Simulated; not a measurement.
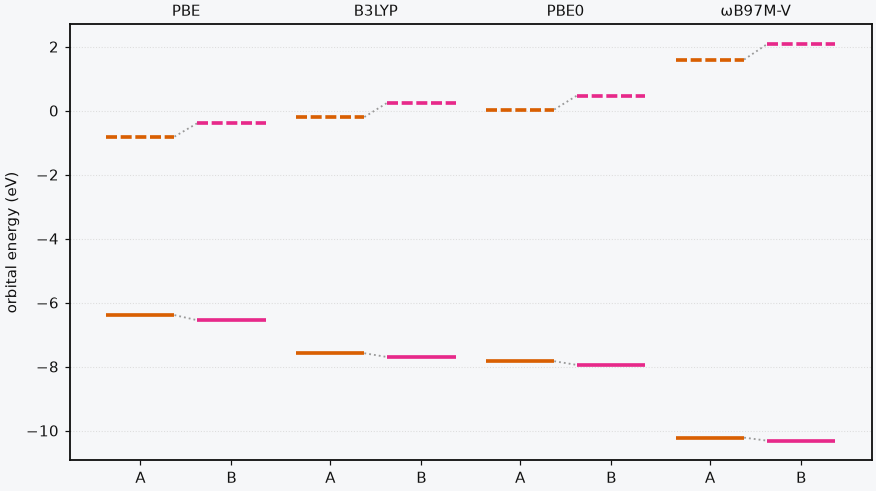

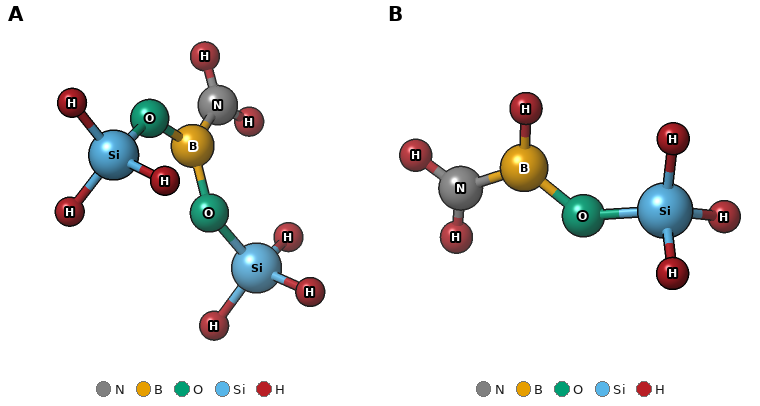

One change: A, BSi₂NH₈O₂ (SMILES NB(O[SiH3])O[SiH3]), becomes B, BSiNH₆O (SMILES NBO[SiH3]). SiH₃O (bound through O) on B is replaced by H. HOMO (solid) and LUMO (dashed) computed in def2-TZVPP at PBE0-D4/def2-TZVP geometries, both minima by their frequencies, gas phase. Empty levels above zero depend strongly on the basis.

Question: What does the change do to HOMO and LUMO?

Answer: PBE: the HOMO falls by 0.16 eV, the LUMO rises by 0.42 eV, and the separation goes from 5.58 to 6.16 eV. B3LYP: the HOMO falls by 0.12 eV, the LUMO rises by 0.44 eV, and the separation goes from 7.38 to 7.94 eV. PBE0: the HOMO falls by 0.12 eV, the LUMO rises by 0.44 eV, and the separation goes from 7.87 to 8.42 eV. ωB97M-V: the HOMO falls by 0.09 eV, the LUMO rises by 0.48 eV, and the separation goes from 11.82 to 12.39 eV.

Question: Do the functionals agree on the effect?

Answer: They agree on the direction for both levels; the HOMO shift lies between −0.16 and −0.09 eV and the LUMO shift between 0.42 and 0.48 eV, while the separations themselves differ by up to 6.2 eV between functionals.

Caveats: one conformer of each flexible molecule.
